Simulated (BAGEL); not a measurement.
# UHF/6-31G(d) (density fitting with qzvpp-jkfit, spherical functions) run of [VF4]− (SMILES [F][V-]([F])([F])[F])

What is the vertical ionisation energy of [VF4]− at UHF/6-31G* (density fitting with qzvpp-jkfit, spherical functions)? 

The results are computed with BAGEL 1.2.2.

8 further runs of the same task are left out: 6 that didn't finish, 2 set aside as unsound or not needed.

**1. Starting point**

The species is [VF4]− (5 atoms), meant as a triplet with charge -1. As SMILES, `[F][V-]([F])([F])[F]`. Geometry: a GFN2-xTB relaxation, a rough one for these elements and not checked as a minimum.

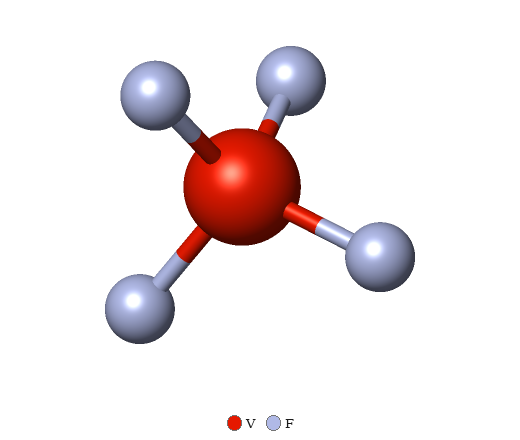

Viewed from a chosen angle; vanadium red, fluorine light blue.

**2. A single-point energy at UHF/6-31G(d) (density fitting with qzvpp-jkfit, spherical functions)**

File hf.json:

```json
{ "bagel" : [

{
  "title" : "molecule",
  "basis" : "6-31gs.json",
  "df_basis" : "qzvpp-jkfit",
  "angstrom" : true,
  "geometry" : [
    { "atom" : "V", "xyz" : [    0.009180,   -0.004750,    0.006080 ] },
    { "atom" : "F", "xyz" : [    0.005660,   -0.014010,    1.810280 ] },
    { "atom" : "F", "xyz" : [    1.702390,    0.012580,   -0.616430 ] },
    { "atom" : "F", "xyz" : [   -0.860400,    1.473130,   -0.585160 ] },
    { "atom" : "F", "xyz" : [   -0.856830,   -1.466950,   -0.614770 ] }
  ]
},
{
  "title" : "uhf",
  "charge" : -1,
  "nopen" : 2
},
{
  "title" : "print",
  "file" : "orbitals.molden",
  "orbitals" : true
}

]}
```

The basis set 6-31G* is read from a file made from the Basis Set Exchange's data (not shown).

On the command line:

```sh
$ BAGEL_NUM_THREADS=1 BAGEL hf.json > hf.out
```

The log of the run:

```text
* using 1 threads per process

  ===============================================================
  ===============================================================

  *** Geometry ***

  { "atom" : "V", "xyz" : [      0.017348,     -0.008976,      0.011490 ] },
  { "atom" : "F", "xyz" : [      0.010696,     -0.026475,      3.420933 ] },
  { "atom" : "F", "xyz" : [      3.217051,      0.023773,     -1.164884 ] },
  { "atom" : "F", "xyz" : [     -1.625920,      2.783812,     -1.105792 ] },
  { "atom" : "F", "xyz" : [     -1.619174,     -2.772134,     -1.161747 ] },

  Number of auxiliary basis functions:      572

  Since a DF basis is specified, we compute 2- and 3-index integrals:
    o Being stored without compression. Storage requirement is 0.037 GB

  Number of basis functions:       90
  Number of electrons      :       59

    * METHOD: MOLECULE                             0.52

  *** Open-shell HF ***

  === Nuclear Repulsion ===
   329.4839103591

      * DIIS with orbital gradients will be used.

  === UHF iteration (6-31gs.json) ===
      0      -1340.36059689          0.05314932           0.28
      1      -1340.56609750          0.04595274           0.29
      2      -1340.72995434          0.02901833           0.27
      3      -1340.86726409          0.00119386           0.27
      4      -1340.86789588          0.00037630           0.27
      5      -1340.86795157          0.00008589           0.30
      6      -1340.86795655          0.00002470           0.26
      7      -1340.86795746          0.00001736           0.26
      8      -1340.86795824          0.00001366           0.27
      9      -1340.86795930          0.00000647           0.26
     10      -1340.86795951          0.00000219           0.27
     11      -1340.86795952          0.00000043           0.26
     12      -1340.86795953          0.00000021           0.26
     13      -1340.86795953          0.00000015           0.26
     14      -1340.86795953          0.00000012           0.26
     15      -1340.86795953          0.00000010           0.26
     16      -1340.86795953          0.00000009           0.26
     17      -1340.86795953          0.00000007           0.26
     18      -1340.86795953          0.00000005           0.26
     19      -1340.86795953          0.00000003           0.26
     20      -1340.86795953          0.00000002           0.26
     21      -1340.86795953          0.00000002           0.26
     22      -1340.86795953          0.00000001           0.27
     23      -1340.86795953          0.00000001           0.26
    * SCF iteration converged.

    * S^2 (UHF) is 2.0044

    * Permanent dipole moment:
           (   -0.052122,     0.027015,    -0.034633) a.u.

    * METHOD: UHF                                  6.73

    * METHOD: PRINT                                0.02

  ===============================================================
```

It took 7.8 s on 1 thread of Intel Xeon Platinum 8259CL at 2.50GHz (Skylake/Cascade Lake), shared host; peak memory 0.16 GiB.

**3. Doublet neutral VF4**

File input.json:

```json
{ "bagel": [

{
  "title": "molecule",
  "basis": "6-31gs.json",
  "df_basis": "qzvpp-jkfit",
  "angstrom": true,
  "geometry": [
    { "atom": "V", "xyz": [       0.009180,      -0.004750,       0.006080 ] },
    { "atom": "F", "xyz": [       0.005660,      -0.014010,       1.810280 ] },
    { "atom": "F", "xyz": [       1.702390,       0.012580,      -0.616430 ] },
    { "atom": "F", "xyz": [      -0.860400,       1.473130,      -0.585160 ] },
    { "atom": "F", "xyz": [      -0.856830,      -1.466950,      -0.614770 ] }
  ]
},

{ "title": "uhf", "charge": 0, "nopen": 1 },

{ "title": "print", "file": "orbitals.molden", "orbitals": true }

]}
```

The basis set 6-31G* is read from a file made from the Basis Set Exchange's data (not shown).

On the command line:

```sh
$ BAGEL_NUM_THREADS=1 BAGEL input.json > input.out
```

The log of the run:

```text
* using 1 threads per process

  ===============================================================
  ===============================================================

  *** Geometry ***

  { "atom" : "V", "xyz" : [      0.017348,     -0.008976,      0.011490 ] },
  { "atom" : "F", "xyz" : [      0.010696,     -0.026475,      3.420933 ] },
  { "atom" : "F", "xyz" : [      3.217051,      0.023773,     -1.164884 ] },
  { "atom" : "F", "xyz" : [     -1.625920,      2.783812,     -1.105792 ] },
  { "atom" : "F", "xyz" : [     -1.619174,     -2.772134,     -1.161747 ] },

  Number of auxiliary basis functions:      572

  Since a DF basis is specified, we compute 2- and 3-index integrals:
    o Being stored without compression. Storage requirement is 0.037 GB

  Number of basis functions:       90
  Number of electrons      :       59

    * METHOD: MOLECULE                             0.52

  *** Open-shell HF ***

  === Nuclear Repulsion ===
   329.4839103591

      * DIIS with orbital gradients will be used.

  === UHF iteration (6-31gs.json) ===
      0      -1339.94377716          0.06337490           0.28
      1      -1337.76556993          0.17370580           0.29
      2      -1337.79773330          0.11127386           0.27
      3      -1340.30967751          0.05349747           0.27
      4      -1340.66427226          0.00357275           0.26
      5      -1340.66846338          0.00161077           0.29
      6      -1340.66901954          0.00076447           0.25
      7      -1340.66918218          0.00011173           0.26
      8      -1340.66920634          0.00005707           0.25
      9      -1340.66921996          0.00002804           0.25
     10      -1340.66922834          0.00001212           0.27
     11      -1340.66923248          0.00000645           0.25
     12      -1340.66923372          0.00000431           0.25
     13      -1340.66923463          0.00000330           0.25
     14      -1340.66923507          0.00000235           0.25
     15      -1340.66923534          0.00000200           0.25
[... 68 lines of this table left out ...]
     84      -1340.66923672          0.00000002           0.26
     85      -1340.66923672          0.00000001           0.26
     86      -1340.66923672          0.00000001           0.26
     87      -1340.66923672          0.00000001           0.25
     88      -1340.66923672          0.00000001           0.25
     89      -1340.66923672          0.00000001           0.25
     90      -1340.66923672          0.00000001           0.25
     91      -1340.66923672          0.00000001           0.25
    * SCF iteration converged.

    * S^2 (UHF) is 0.7601

    * Permanent dipole moment:
           (   -0.049039,     0.028975,    -0.032294) a.u.

    * METHOD: UHF                                 24.11

    * METHOD: PRINT                                0.02

  ===============================================================
```

It took 25 s on 1 thread of Intel Xeon Platinum 8259CL at 2.50GHz (Skylake/Cascade Lake), shared host; peak memory 0.16 GiB.

**4. Results**

At UHF/6-31G* (density fitting with qzvpp-jkfit, spherical functions):

| quantity | value |
| --- | --- |
| triplet [VF4]−: total energy | -1340.86796 Eh |
| triplet [VF4]−: ⟨S²⟩ | 2.004 |
| doublet neutral VF4: total energy | -1340.66924 Eh |
| doublet neutral VF4: dipole moment | 0.17 D |
| doublet neutral VF4: ⟨S²⟩ | 0.760 |
| vertical detachment energy (to the doublet neutral) | 5.408 eV |

Removing an electron at fixed nuclei costs 5.41 eV (125 kcal/mol).
